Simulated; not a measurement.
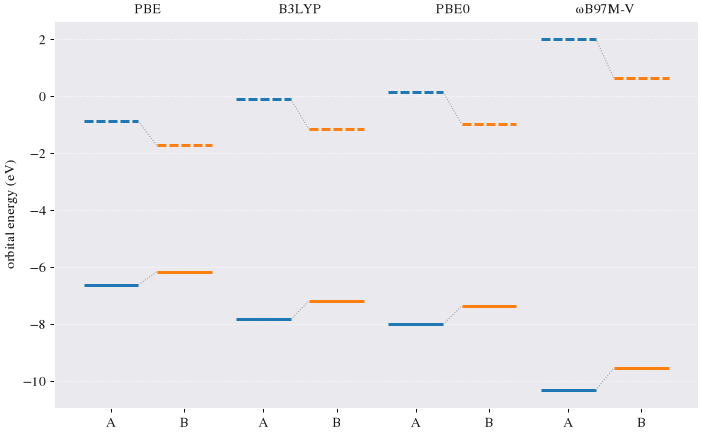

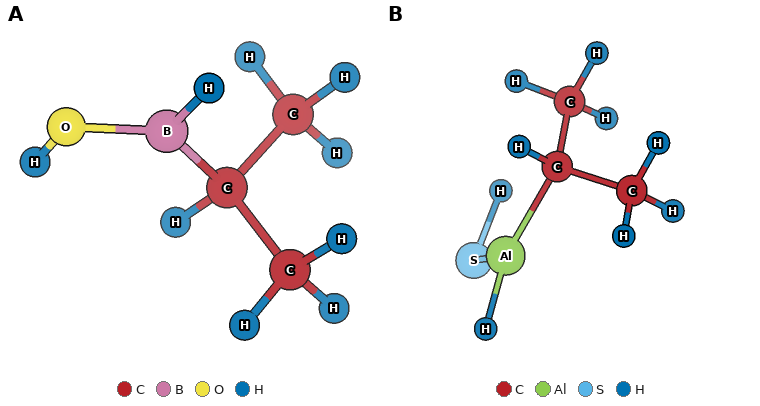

One change: A, C₃H₉BO (SMILES CC(C)BO), becomes B, C₃H₉AlS (SMILES C[CH](C)[AlH][SH]). BH₂O (bound through B) on C is replaced by AlH₂S (bound through Al). HOMO (solid) and LUMO (dashed) computed in def2-TZVPP at PBE0-D4/def2-TZVP geometries, both minima by their frequencies, gas phase. Empty levels above zero depend strongly on the basis.

Question: What does the change do to HOMO and LUMO?

Answer: PBE: the HOMO rises by 0.46 eV, the LUMO falls by 0.85 eV, and the separation goes from 5.75 to 4.44 eV. B3LYP: the HOMO rises by 0.66 eV, the LUMO falls by 1.06 eV, and the separation goes from 7.73 to 6.01 eV. PBE0: the HOMO rises by 0.64 eV, the LUMO falls by 1.12 eV, and the separation goes from 8.16 to 6.40 eV. ωB97M-V: the HOMO rises by 0.78 eV, the LUMO falls by 1.40 eV, and the separation goes from 12.35 to 10.17 eV.

Question: Do the functionals agree on the effect?

Answer: They agree on the direction for both levels; the HOMO shift lies between 0.46 and 0.78 eV and the LUMO shift between −1.40 and −0.85 eV, while the separations themselves differ by up to 6.6 eV between functionals.

Known limits of this run: one conformer of each flexible molecule.
